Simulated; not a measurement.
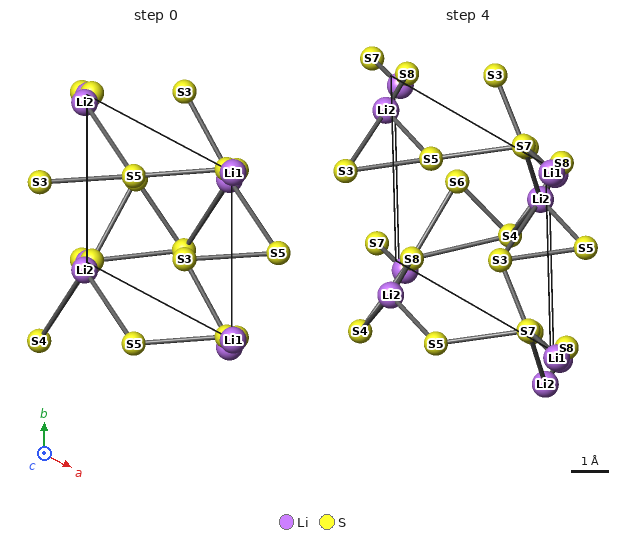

The structure of a crystal of LiS3 (a generated structure, set up in P1) (coarse preliminary run) before (left) and after (right) a relaxation, at one scale.

Style: ball-and-stick. Shown: the cell of the calculation, reduced to other axes, along the c axis. Lengths and directions refer to the drawn axes.

Theory: DFT PBE, scalar-relativistic, plane waves, PAW.

The input:
```yaml
crystal:
  lattice:
    - [4.5436083708, 0.1061123086, 0.0210813903]
    - [-2.1799082305, 3.8764456744, 0.0109420517]
    - [0.0427762596, 0.0503341497, 8.972076737]
  atoms:
    - { symbol: Li, position: [0.000708977, 0.0100114807, -0.0099190881] }
    - { symbol: Li, position: [-0.0526367772, -0.015749328, 0.5008297465] }
    - { symbol: S, position: [0.3291030583, 0.674263451, 0.2568842472] }
    - { symbol: S, position: [0.3804591668, 0.6701024677, 0.7574961472] }
    - { symbol: S, position: [0.6638144802, 0.3227294021, 0.263488531] }
    - { symbol: S, position: [0.6515029463, 0.3384254222, 0.7396160358] }
    - { symbol: S, position: [1.0006233354, -0.0348390861, 0.2442235073] }
    - { symbol: S, position: [0.0264248131, 0.0350561905, 0.7473808731] }
basis:
  ecutwfc: 420
kpoints:
  mp_grid: { grid: [6, 6, 4] }
hamiltonian:
  xc: pbe
scf:
  occupations: { method: gaussian, width: 0.2 }
  lower_state_search: "off"
output:
  forces: true
  stress: true
  eigenvalues: true
relax:
  adjacent_minimum: "off"
  f_tol: 0.025
  max_steps: 60
  cell: { stress_tol: 0.25 }
```

Command:
```bash
dft run input.yaml --threads 1 --pin off --max-ram 2560MiB --backend cpu --events-out ev --progress --plain --runs-dir out
```

### Describe what moved and what it gained.

The run was cut off at its time limit before the relaxation converged, so the last structure is only a point on the way. Li2 moves most relative to the cell: 0.73 Å roughly along [0 −3 1]. By element the largest moves are Li 0.73 Å, S 0.65 Å. The drawn cell changes as follows: a 4.447 → 4.841 Å (+8.9 %), b 4.545 → 5.015 Å (+10.3 %), c 8.972 → 9.138 Å (+1.8 %), α 90.5° → 89.9°, β 90.3° → 91.5°, γ 118.0° → 121.4°; the volume changes by +18.2 %. Near-neighbour distances that change, for instance: S4–S6 2.933 → 3.788 Å, S3–S5 2.645 → 3.333 Å, S3–S7 2.788 → 3.469 Å, Li2–S5 3.210 → 2.538 Å. Bond angles that change, for instance: Li1–S7–Li2 168.8° → 120.4°, S7–Li2–S8 166.1° → 123.1°, Li2–S7–S3 94.1° → 123.3°. The space group stays P1 (No. 1). After 4 geometry steps the energy has fallen by 187 meV per atom. Largest force component: 1.1 eV/Å at the start, 0.22 eV/Å at the end. The pressure goes from 2.07 to −1.16 GPa. The run took 3 min on 1 thread of Arm Neoverse V2, on a shared host, peak memory 0.54 GiB.
